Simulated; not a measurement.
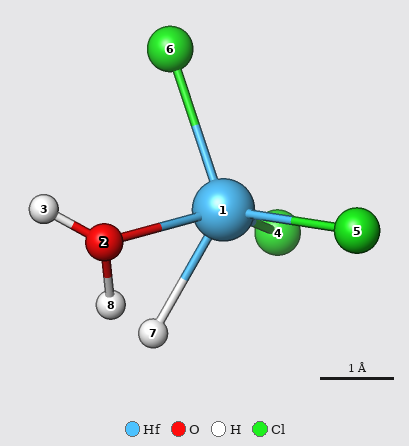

*The starting structure (ball-and-stick view, seen at a tilt; atoms are numbered from 1 in the order of the input). Sticks mark near contacts.*

**Molecular dynamics, with input and output: HfH3Cl3O (part 1 of 3)**

HfH3Cl3O, computed with RKS PBE0-D4/def2-SVP.

It belongs to a series of runs on one base structure; here: dynamics from the highest image of the converged band. Figures and captions count atoms from 1; the log counts them from 0 in places.

Input file:
```yaml
crystal:
  periodic: [false, false, false]
  atoms:
    - { symbol: Hf, position_ang: [0.151438, -0.146331, 0.003119] }
    - { symbol: O, position_ang: [-0.462876, -0.579014, 1.98811] }
    - { symbol: H, position_ang: [-0.972237, -1.315688, 2.347215] }
    - { symbol: Cl, position_ang: [1.874613, -0.6308, -1.515661] }
    - { symbol: Cl, position_ang: [-0.363725, 2.113403, -0.256504] }
    - { symbol: Cl, position_ang: [-1.499515, -1.606772, -0.820687] }
    - { symbol: H, position_ang: [1.594383, -0.462597, 1.351537] }
    - { symbol: H, position_ang: [0.737619, -0.640102, 1.940669] }
basis:
  gaussian: { orbitals: def2-SVP }
hamiltonian:
  xc: pbe0
  dispersion: d4
md:
  timestep: 0.5
  n_steps: 200
  ensemble: nve
  temperature: 300.0
  initial_velocities: maxwell_boltzmann
  seed: 10720
```

Run on 2 threads of Intel Xeon (Granite Rapids), 32 GiB of memory available, shared host.

Run as:
```bash
dft run input.yaml --threads 2 --pin off --max-ram 3072MiB --backend cpu --events-out ev --progress --plain --runs-dir out
```

The program's output:
```
Engine: dft, x86_64-unknown-linux-gnu
Functional definition: PBE0
  parameter a = 0.25
  parameter kappa = 0.804
  parameter beta = 0.06672455060314922
  exchange = (1 - a)*pbe_x(kappa = kappa, mu = beta*pi^2/3) + a*exact_x
  correlation = pbe_c(beta = beta)
1166 factors; integrals over basis functions are off by at most 2.6e-4 eV
mean field evaluation 1: about -40944.5487 eV, gradient 4.7e1 eV
mean field evaluation 2: about -40930.2157 eV, gradient 9.7e1 eV
mean field evaluation 4: about -40948.7134 eV, gradient 2.6e0 eV
mean field evaluation 8: about -40948.7737 eV, gradient 2.2e-1 eV
mean field evaluation 16: about -40948.7739 eV, gradient 8.1e-5 eV
mean field -40948.77387675 eV, -1504.8396838946 hartree, gradient 8.1e-5 eV, S^2 0.000000; 0 other end points of the search recorded, 0 dependent functions left out
the calculation of the forces begins
reference -40948.77393563 eV, -1504.8396860587 hartree; 37, 37 occupied and 78, 78 virtual orbitals, 1166 factors
md step     0: t =     0.00 fs  T =   300.0 K  F+E_penalty+E_count = -40948.95550087 eV  E_kin = 0.232668 eV  conserved = -40948.72283287 eV  (27 SCF iters)
these checks for a lower state are left out or cut short: starts, cluster_reference, orbital_swaps, neighbouring_geometries, increment
1166 factors; integrals over basis functions are off by at most 2.6e-4 eV
mean field -40948.77262766 eV, -1504.8396379916 hartree, gradient 9.4e-6 eV, S^2 0.000000; 0 other end points of the search recorded, 0 dependent functions left out
the calculation of the forces begins
reference -40948.77268653 eV, -1504.8396401551 hartree; 37, 37 occupied and 78, 78 virtual orbitals, 1166 factors
md step     1: t =     0.50 fs  T =   298.5 K  F+E_penalty+E_count = -40948.95431282 eV  E_kin = 0.231473 eV  conserved = -40948.72284026 eV  (31 SCF iters, 3 dispersion substeps)
[... from here on the SCF iterations and repeated set-up lines of each step are left out, up to the last step ...]
md step     2: t =     1.00 fs  T =   293.7 K  F+E_penalty+E_count = -40948.95059070 eV  E_kin = 0.227775 eV  conserved = -40948.72281580 eV  (31 SCF iters, 3 dispersion substeps)
md step     3: t =     1.50 fs  T =   286.3 K  F+E_penalty+E_count = -40948.94482431 eV  E_kin = 0.222052 eV  conserved = -40948.72277196 eV  (31 SCF iters, 3 dispersion substeps)
md step     4: t =     2.00 fs  T =   277.3 K  F+E_penalty+E_count = -40948.93781546 eV  E_kin = 0.215091 eV  conserved = -40948.72272468 eV  (31 SCF iters, 3 dispersion substeps)
md step     5: t =     2.50 fs  T =   267.9 K  F+E_penalty+E_count = -40948.93042959 eV  E_kin = 0.207744 eV  conserved = -40948.72268538 eV  (31 SCF iters, 3 dispersion substeps)
md step     6: t =     3.00 fs  T =   258.8 K  F+E_penalty+E_count = -40948.92340009 eV  E_kin = 0.200740 eV  conserved = -40948.72265988 eV  (31 SCF iters, 3 dispersion substeps)
md step     7: t =     3.50 fs  T =   250.9 K  F+E_penalty+E_count = -40948.91724020 eV  E_kin = 0.194595 eV  conserved = -40948.72264486 eV  (31 SCF iters, 3 dispersion substeps)
md step     8: t =     4.00 fs  T =   244.5 K  F+E_penalty+E_count = -40948.91228752 eV  E_kin = 0.189656 eV  conserved = -40948.72263134 eV  (31 SCF iters, 3 dispersion substeps)
md step     9: t =     4.50 fs  T =   240.1 K  F+E_penalty+E_count = -40948.90883808 eV  E_kin = 0.186228 eV  conserved = -40948.72261021 eV  (31 SCF iters, 3 dispersion substeps)
md step    10: t =     5.00 fs  T =   238.2 K  F+E_penalty+E_count = -40948.90728410 eV  E_kin = 0.184706 eV  conserved = -40948.72257839 eV  (31 SCF iters, 3 dispersion substeps)
md step    11: t =     5.50 fs  T =   239.3 K  F+E_penalty+E_count = -40948.90815157 eV  E_kin = 0.185607 eV  conserved = -40948.72254447 eV  (31 SCF iters, 3 dispersion substeps)
md step    12: t =     6.00 fs  T =   244.3 K  F+E_penalty+E_count = -40948.91196390 eV  E_kin = 0.189437 eV  conserved = -40948.72252706 eV  (31 SCF iters, 3 dispersion substeps)
md step    13: t =     6.50 fs  T =   253.3 K  F+E_penalty+E_count = -40948.91895779 eV  E_kin = 0.196412 eV  conserved = -40948.72254593 eV  (31 SCF iters, 3 dispersion substeps)
md step    14: t =     7.00 fs  T =   265.8 K  F+E_penalty+E_count = -40948.92879113 eV  E_kin = 0.206182 eV  conserved = -40948.72260911 eV  (31 SCF iters, 3 dispersion substeps)
md step    15: t =     7.50 fs  T =   280.7 K  F+E_penalty+E_count = -40948.94043482 eV  E_kin = 0.217730 eV  conserved = -40948.72270461 eV  (31 SCF iters, 3 dispersion substeps)
md step    16: t =     8.00 fs  T =   296.0 K  F+E_penalty+E_count = -40948.95236751 eV  E_kin = 0.229563 eV  conserved = -40948.72280416 eV  (33 SCF iters, 3 dispersion substeps)
md step    17: t =     8.50 fs  T =   309.6 K  F+E_penalty+E_count = -40948.96302293 eV  E_kin = 0.240147 eV  conserved = -40948.72287589 eV  (27 SCF iters, 3 dispersion substeps)
md step    18: t =     9.00 fs  T =   320.3 K  F+E_penalty+E_count = -40948.97129596 eV  E_kin = 0.248398 eV  conserved = -40948.72289788 eV  (33 SCF iters, 3 dispersion substeps)
md step    19: t =     9.50 fs  T =   327.5 K  F+E_penalty+E_count = -40948.97688729 eV  E_kin = 0.254020 eV  conserved = -40948.72286724 eV  (32 SCF iters, 3 dispersion substeps)
md step    20: t =    10.00 fs  T =   332.1 K  F+E_penalty+E_count = -40948.98034794 eV  E_kin = 0.257549 eV  conserved = -40948.72279914 eV  (32 SCF iters, 3 dispersion substeps)
md step    21: t =    10.50 fs  T =   335.4 K  F+E_penalty+E_count = -40948.98281928 eV  E_kin = 0.260100 eV  conserved = -40948.72271961 eV  (31 SCF iters, 3 dispersion substeps)
md step    22: t =    11.00 fs  T =   339.0 K  F+E_penalty+E_count = -40948.98557337 eV  E_kin = 0.262917 eV  conserved = -40948.72265609 eV  (31 SCF iters, 3 dispersion substeps)
md step    23: t =    11.50 fs  T =   344.1 K  F+E_penalty+E_count = -40948.98953074 eV  E_kin = 0.266902 eV  conserved = -40948.72262900 eV  (31 SCF iters, 3 dispersion substeps)
md step    24: t =    12.00 fs  T =   351.1 K  F+E_penalty+E_count = -40948.99494212 eV  E_kin = 0.272295 eV  conserved = -40948.72264721 eV  (31 SCF iters, 3 dispersion substeps)
md step    25: t =    12.50 fs  T =   359.2 K  F+E_penalty+E_count = -40949.00132606 eV  E_kin = 0.278619 eV  conserved = -40948.72270733 eV  (31 SCF iters, 3 dispersion substeps)
md step    26: t =    13.00 fs  T =   367.3 K  F+E_penalty+E_count = -40949.00761893 eV  E_kin = 0.284826 eV  conserved = -40948.72279342 eV  (31 SCF iters, 3 dispersion substeps)
md step    27: t =    13.50 fs  T =   373.4 K  F+E_penalty+E_count = -40949.01246642 eV  E_kin = 0.289589 eV  conserved = -40948.72287775 eV  (31 SCF iters, 3 dispersion substeps)
md step    28: t =    14.00 fs  T =   376.1 K  F+E_penalty+E_count = -40949.01463928 eV  E_kin = 0.291714 eV  conserved = -40948.72292509 eV  (31 SCF iters, 3 dispersion substeps)
md step    29: t =    14.50 fs  T =   374.7 K  F+E_penalty+E_count = -40949.01353867 eV  E_kin = 0.290636 eV  conserved = -40948.72290317 eV  (31 SCF iters, 3 dispersion substeps)
md step    30: t =    15.00 fs  T =   369.8 K  F+E_penalty+E_count = -40949.00963858 eV  E_kin = 0.286835 eV  conserved = -40948.72280310 eV  (32 SCF iters, 3 dispersion substeps)
md step    31: t =    15.50 fs  T =   363.5 K  F+E_penalty+E_count = -40949.00457725 eV  E_kin = 0.281921 eV  conserved = -40948.72265579 eV  (32 SCF iters, 3 dispersion substeps)
md step    32: t =    16.00 fs  T =   358.6 K  F+E_penalty+E_count = -40949.00065043 eV  E_kin = 0.278119 eV  conserved = -40948.72253178 eV  (32 SCF iters, 3 dispersion substeps)
md step    33: t =    16.50 fs  T =   357.5 K  F+E_penalty+E_count = -40948.99975695 eV  E_kin = 0.277254 eV  conserved = -40948.72250276 eV  (33 SCF iters, 3 dispersion substeps)
md step    34: t =    17.00 fs  T =   360.7 K  F+E_penalty+E_count = -40949.00235012 eV  E_kin = 0.279760 eV  conserved = -40948.72259044 eV  (33 SCF iters, 3 dispersion substeps)
md step    35: t =    17.50 fs  T =   366.7 K  F+E_penalty+E_count = -40949.00714431 eV  E_kin = 0.284400 eV  conserved = -40948.72274427 eV  (29 SCF iters, 3 dispersion substeps)
md step    36: t =    18.00 fs  T =   372.6 K  F+E_penalty+E_count = -40949.01188523 eV  E_kin = 0.289011 eV  conserved = -40948.72287398 eV  (31 SCF iters, 3 dispersion substeps)
md step    37: t =    18.50 fs  T =   376.2 K  F+E_penalty+E_count = -40949.01469476 eV  E_kin = 0.291784 eV  conserved = -40948.72291071 eV  (31 SCF iters, 3 dispersion substeps)
md step    38: t =    19.00 fs  T =   376.8 K  F+E_penalty+E_count = -40949.01510467 eV  E_kin = 0.292260 eV  conserved = -40948.72284465 eV  (32 SCF iters, 3 dispersion substeps)
md step    39: t =    19.50 fs  T =   375.9 K  F+E_penalty+E_count = -40949.01422028 eV  E_kin = 0.291503 eV  conserved = -40948.72271765 eV  (32 SCF iters, 3 dispersion substeps)
md step    40: t =    20.00 fs  T =   375.8 K  F+E_penalty+E_count = -40949.01408653 eV  E_kin = 0.291494 eV  conserved = -40948.72259259 eV  (31 SCF iters, 3 dispersion substeps)
md step    41: t =    20.50 fs  T =   379.3 K  F+E_penalty+E_count = -40949.01670849 eV  E_kin = 0.294185 eV  conserved = -40948.72252377 eV  (31 SCF iters, 3 dispersion substeps)
md step    42: t =    21.00 fs  T =   387.7 K  F+E_penalty+E_count = -40949.02318914 eV  E_kin = 0.300649 eV  conserved = -40948.72254023 eV  (32 SCF iters, 3 dispersion substeps)
md step    43: t =    21.50 fs  T =   400.5 K  F+E_penalty+E_count = -40949.03326351 eV  E_kin = 0.310624 eV  conserved = -40948.72263957 eV  (32 SCF iters, 3 dispersion substeps)
md step    44: t =    22.00 fs  T =   415.9 K  F+E_penalty+E_count = -40949.04533251 eV  E_kin = 0.322542 eV  conserved = -40948.72279052 eV  (31 SCF iters, 3 dispersion substeps)
md step    45: t =    22.50 fs  T =   430.7 K  F+E_penalty+E_count = -40949.05697527 eV  E_kin = 0.334037 eV  conserved = -40948.72293827 eV  (31 SCF iters, 3 dispersion substeps)
md step    46: t =    23.00 fs  T =   442.0 K  F+E_penalty+E_count = -40949.06583567 eV  E_kin = 0.342818 eV  conserved = -40948.72301790 eV  (32 SCF iters, 3 dispersion substeps)
md step    47: t =    23.50 fs  T =   448.3 K  F+E_penalty+E_count = -40949.07064280 eV  E_kin = 0.347661 eV  conserved = -40948.72298145 eV  (32 SCF iters, 3 dispersion substeps)
md step    48: t =    24.00 fs  T =   450.1 K  F+E_penalty+E_count = -40949.07193657 eV  E_kin = 0.349104 eV  conserved = -40948.72283257 eV  (31 SCF iters, 3 dispersion substeps)
md step    49: t =    24.50 fs  T =   450.4 K  F+E_penalty+E_count = -40949.07197720 eV  E_kin = 0.349332 eV  conserved = -40948.72264509 eV  (31 SCF iters, 3 dispersion substeps)
md step    50: t =    25.00 fs  T =   452.7 K  F+E_penalty+E_count = -40949.07359478 eV  E_kin = 0.351061 eV  conserved = -40948.72253369 eV  (31 SCF iters, 3 dispersion substeps)
md step    51: t =    25.50 fs  T =   458.9 K  F+E_penalty+E_count = -40949.07846460 eV  E_kin = 0.355889 eV  conserved = -40948.72257587 eV  (32 SCF iters, 3 dispersion substeps)
md step    52: t =    26.00 fs  T =   468.3 K  F+E_penalty+E_count = -40949.08596119 eV  E_kin = 0.363213 eV  conserved = -40948.72274827 eV  (31 SCF iters, 3 dispersion substeps)
md step    53: t =    26.50 fs  T =   477.8 K  F+E_penalty+E_count = -40949.09350574 eV  E_kin = 0.370563 eV  conserved = -40948.72294238 eV  (32 SCF iters, 3 dispersion substeps)
md step    54: t =    27.00 fs  T =   483.7 K  F+E_penalty+E_count = -40949.09817470 eV  E_kin = 0.375128 eV  conserved = -40948.72304712 eV  (29 SCF iters, 3 dispersion substeps)
md step    55: t =    27.50 fs  T =   484.0 K  F+E_penalty+E_count = -40949.09838026 eV  E_kin = 0.375362 eV  conserved = -40948.72301812 eV  (32 SCF iters, 3 dispersion substeps)
md step    56: t =    28.00 fs  T =   479.3 K  F+E_penalty+E_count = -40949.09457633 eV  E_kin = 0.371689 eV  conserved = -40948.72288708 eV  (32 SCF iters, 3 dispersion substeps)
md step    57: t =    28.50 fs  T =   472.0 K  F+E_penalty+E_count = -40949.08880613 eV  E_kin = 0.366080 eV  conserved = -40948.72272613 eV  (32 SCF iters, 3 dispersion substeps)
md step    58: t =    29.00 fs  T =   465.5 K  F+E_penalty+E_count = -40949.08359695 eV  E_kin = 0.360990 eV  conserved = -40948.72260664 eV  (32 SCF iters, 3 dispersion substeps)
md step    59: t =    29.50 fs  T =   461.9 K  F+E_penalty+E_count = -40949.08083380 eV  E_kin = 0.358260 eV  conserved = -40948.72257381 eV  (32 SCF iters, 3 dispersion substeps)
md step    60: t =    30.00 fs  T =   462.1 K  F+E_penalty+E_count = -40949.08102640 eV  E_kin = 0.358388 eV  conserved = -40948.72263884 eV  (32 SCF iters, 3 dispersion substeps)
md step    61: t =    30.50 fs  T =   464.6 K  F+E_penalty+E_count = -40949.08313185 eV  E_kin = 0.360355 eV  conserved = -40948.72277693 eV  (32 SCF iters, 3 dispersion substeps)
md step    62: t =    31.00 fs  T =   466.8 K  F+E_penalty+E_count = -40949.08495505 eV  E_kin = 0.362022 eV  conserved = -40948.72293266 eV  (32 SCF iters, 3 dispersion substeps)
md step    63: t =    31.50 fs  T =   465.5 K  F+E_penalty+E_count = -40949.08404355 eV  E_kin = 0.361011 eV  conserved = -40948.72303236 eV  (32 SCF iters, 3 dispersion substeps)
md step    64: t =    32.00 fs  T =   458.8 K  F+E_penalty+E_count = -40949.07885232 eV  E_kin = 0.355841 eV  conserved = -40948.72301170 eV  (31 SCF iters, 3 dispersion substeps)
md step    65: t =    32.50 fs  T =   447.2 K  F+E_penalty+E_count = -40949.06972003 eV  E_kin = 0.346862 eV  conserved = -40948.72285758 eV  (31 SCF iters, 3 dispersion substeps)
md step    66: t =    33.00 fs  T =   433.7 K  F+E_penalty+E_count = -40949.05902390 eV  E_kin = 0.336386 eV  conserved = -40948.72263824 eV  (32 SCF iters, 3 dispersion substeps)
md step    67: t =    33.50 fs  T =   422.4 K  F+E_penalty+E_count = -40949.05010673 eV  E_kin = 0.327627 eV  conserved = -40948.72247943 eV  (31 SCF iters, 3 dispersion substeps)
md step    68: t =    34.00 fs  T =   416.3 K  F+E_penalty+E_count = -40949.04537298 eV  E_kin = 0.322891 eV  conserved = -40948.72248205 eV  (33 SCF iters, 3 dispersion substeps)
md step    69: t =    34.50 fs  T =   415.4 K  F+E_penalty+E_count = -40949.04479758 eV  E_kin = 0.322158 eV  conserved = -40948.72263985 eV  (33 SCF iters, 3 dispersion substeps)
md step    70: t =    35.00 fs  T =   416.7 K  F+E_penalty+E_count = -40949.04601507 eV  E_kin = 0.323171 eV  conserved = -40948.72284369 eV  (33 SCF iters, 3 dispersion substeps)
md step    71: t =    35.50 fs  T =   416.4 K  F+E_penalty+E_count = -40949.04593227 eV  E_kin = 0.322965 eV  conserved = -40948.72296767 eV  (31 SCF iters, 3 dispersion substeps)
md step    72: t =    36.00 fs  T =   412.2 K  F+E_penalty+E_count = -40949.04262921 eV  E_kin = 0.319677 eV  conserved = -40948.72295207 eV  (31 SCF iters, 3 dispersion substeps)
md step    73: t =    36.50 fs  T =   404.2 K  F+E_penalty+E_count = -40949.03630951 eV  E_kin = 0.313488 eV  conserved = -40948.72282113 eV  (29 SCF iters, 3 dispersion substeps)
md step    74: t =    37.00 fs  T =   395.0 K  F+E_penalty+E_count = -40949.02897484 eV  E_kin = 0.306326 eV  conserved = -40948.72264926 eV  (32 SCF iters, 3 dispersion substeps)
md step    75: t =    37.50 fs  T =   387.8 K  F+E_penalty+E_count = -40949.02330033 eV  E_kin = 0.300786 eV  conserved = -40948.72251442 eV  (32 SCF iters, 3 dispersion substeps)
md step    76: t =    38.00 fs  T =   385.4 K  F+E_penalty+E_count = -40949.02140180 eV  E_kin = 0.298931 eV  conserved = -40948.72247090 eV  (32 SCF iters, 3 dispersion substeps)
md step    77: t =    38.50 fs  T =   388.7 K  F+E_penalty+E_count = -40949.02396800 eV  E_kin = 0.301432 eV  conserved = -40948.72253580 eV  (32 SCF iters, 3 dispersion substeps)
md step    78: t =    39.00 fs  T =   396.2 K  F+E_penalty+E_count = -40949.02997986 eV  E_kin = 0.307292 eV  conserved = -40948.72268751 eV  (33 SCF iters, 3 dispersion substeps)
md step    79: t =    39.50 fs  T =   405.1 K  F+E_penalty+E_count = -40949.03706159 eV  E_kin = 0.314192 eV  conserved = -40948.72286914 eV  (33 SCF iters, 3 dispersion substeps)
md step    80: t =    40.00 fs  T =   411.8 K  F+E_penalty+E_count = -40949.04239669 eV  E_kin = 0.319395 eV  conserved = -40948.72300170 eV  (33 SCF iters, 3 dispersion substeps)
md step    81: t =    40.50 fs  T =   413.8 K  F+E_penalty+E_count = -40949.04397495 eV  E_kin = 0.320963 eV  conserved = -40948.72301239 eV  (33 SCF iters, 3 dispersion substeps)
md step    82: t =    41.00 fs  T =   411.1 K  F+E_penalty+E_count = -40949.04168931 eV  E_kin = 0.318809 eV  conserved = -40948.72288066 eV  (33 SCF iters, 3 dispersion substeps)
md step    83: t =    41.50 fs  T =   406.1 K  F+E_penalty+E_count = -40949.03760197 eV  E_kin = 0.314931 eV  conserved = -40948.72267063 eV  (33 SCF iters, 3 dispersion substeps)
md step    84: t =    42.00 fs  T =   402.8 K  F+E_penalty+E_count = -40949.03492465 eV  E_kin = 0.312414 eV  conserved = -40948.72251107 eV  (33 SCF iters, 3 dispersion substeps)
md step    85: t =    42.50 fs  T =   404.3 K  F+E_penalty+E_count = -40949.03606763 eV  E_kin = 0.313556 eV  conserved = -40948.72251144 eV  (32 SCF iters, 3 dispersion substeps)
md step    86: t =    43.00 fs  T =   410.5 K  F+E_penalty+E_count = -40949.04101922 eV  E_kin = 0.318344 eV  conserved = -40948.72267499 eV  (31 SCF iters, 3 dispersion substeps)
md step    87: t =    43.50 fs  T =   418.3 K  F+E_penalty+E_count = -40949.04731017 eV  E_kin = 0.324410 eV  conserved = -40948.72290038 eV  (32 SCF iters, 3 dispersion substeps)
md step    88: t =    44.00 fs  T =   423.6 K  F+E_penalty+E_count = -40949.05157499 eV  E_kin = 0.328529 eV  conserved = -40948.72304615 eV  (32 SCF iters, 3 dispersion substeps)
md step    89: t =    44.50 fs  T =   423.6 K  F+E_penalty+E_count = -40949.05156966 eV  E_kin = 0.328521 eV  conserved = -40948.72304869 eV  (31 SCF iters, 3 dispersion substeps)
md step    90: t =    45.00 fs  T =   418.2 K  F+E_penalty+E_count = -40949.04723763 eV  E_kin = 0.324312 eV  conserved = -40948.72292527 eV  (32 SCF iters, 3 dispersion substeps)
md step    91: t =    45.50 fs  T =   409.7 K  F+E_penalty+E_count = -40949.04048969 eV  E_kin = 0.317742 eV  conserved = -40948.72274804 eV  (29 SCF iters, 3 dispersion substeps)
md step    92: t =    46.00 fs  T =   401.7 K  F+E_penalty+E_count = -40949.03410483 eV  E_kin = 0.311507 eV  conserved = -40948.72259824 eV  (32 SCF iters, 3 dispersion substeps)
md step    93: t =    46.50 fs  T =   397.0 K  F+E_penalty+E_count = -40949.03045091 eV  E_kin = 0.307916 eV  conserved = -40948.72253478 eV  (32 SCF iters, 3 dispersion substeps)
md step    94: t =    47.00 fs  T =   397.1 K  F+E_penalty+E_count = -40949.03053148 eV  E_kin = 0.307950 eV  conserved = -40948.72258165 eV  (32 SCF iters, 3 dispersion substeps)
md step    95: t =    47.50 fs  T =   400.8 K  F+E_penalty+E_count = -40949.03359515 eV  E_kin = 0.310872 eV  conserved = -40948.72272358 eV  (32 SCF iters, 3 dispersion substeps)
md step    96: t =    48.00 fs  T =   405.5 K  F+E_penalty+E_count = -40949.03737873 eV  E_kin = 0.314469 eV  conserved = -40948.72290942 eV  (32 SCF iters, 3 dispersion substeps)
md step    97: t =    48.50 fs  T =   407.3 K  F+E_penalty+E_count = -40949.03894060 eV  E_kin = 0.315880 eV  conserved = -40948.72306044 eV  (32 SCF iters, 3 dispersion substeps)
md step    98: t =    49.00 fs  T =   403.3 K  F+E_penalty+E_count = -40949.03590720 eV  E_kin = 0.312810 eV  conserved = -40948.72309721 eV  (31 SCF iters, 3 dispersion substeps)
md step    99: t =    49.50 fs  T =   392.9 K  F+E_penalty+E_count = -40949.02769753 eV  E_kin = 0.304715 eV  conserved = -40948.72298221 eV  (32 SCF iters, 3 dispersion substeps)
md step   100: t =    50.00 fs  T =   378.2 K  F+E_penalty+E_count = -40949.01606003 eV  E_kin = 0.293300 eV  conserved = -40948.72276050 eV  (32 SCF iters, 3 dispersion substeps)
md step   101: t =    50.50 fs  T =   363.3 K  F+E_penalty+E_count = -40949.00435015 eV  E_kin = 0.281797 eV  conserved = -40948.72255354 eV  (32 SCF iters, 3 dispersion substeps)
```

Timing: the PBE0-D4/def2-SVP dynamics run behind this (8 atoms in its input) needed 9.2 min of wall time on 2 threads of Intel Xeon 6975P-C (Granite Rapids). The machine was shared with other jobs. The program was a development build.
